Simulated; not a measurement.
```xyz
9

C     2.1488    0.0341    1.3219
C     1.2611   -0.2042    0.5408
Si   -0.1082   -0.5173   -0.6109
C    -1.5563    0.7251   -0.2972
O    -1.5423    1.5848    0.5476
H     2.9345    0.2436    2.0119
H     0.3306   -0.3489   -2.0211
H    -0.6493   -1.8908   -0.4370
H    -2.4530    0.6176   -0.9557
```

All numbers below come from RKS PBE0-D4/def2-mTZVP.

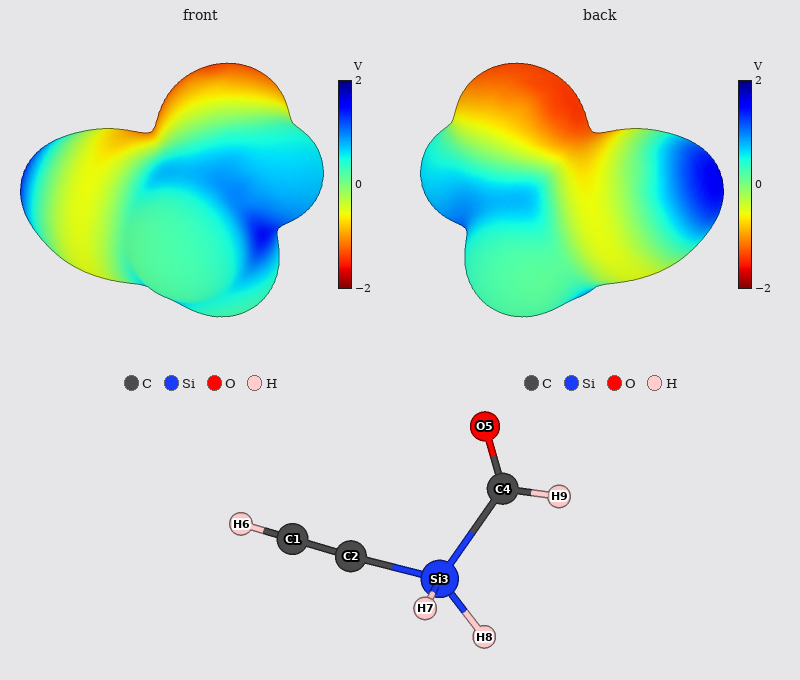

C3H4OSi. The electrostatic potential painted on the density surface at 0.001 e/bohr³, seen from the front and from behind; red is negative and blue positive. The bare structure is drawn below in the same view.

**Where is the surface potential most negative and most positive?**

The most negative region (about −1.4 V, or −32 kcal/mol for a unit charge) lies over O5, the most positive (about +1.5 V, or +35 kcal/mol for a unit charge) over H6. O5 is a likely acceptor of a hydrogen bond.

Time and hardware: the PBE0-D4/def2-mTZVP relaxation behind this (9 atoms in its input) took 30 s of wall time on 2 threads of Arm Neoverse V1, with a peak memory of 0.24 GiB. The host was shared, so the time is rough. The program was a development build.
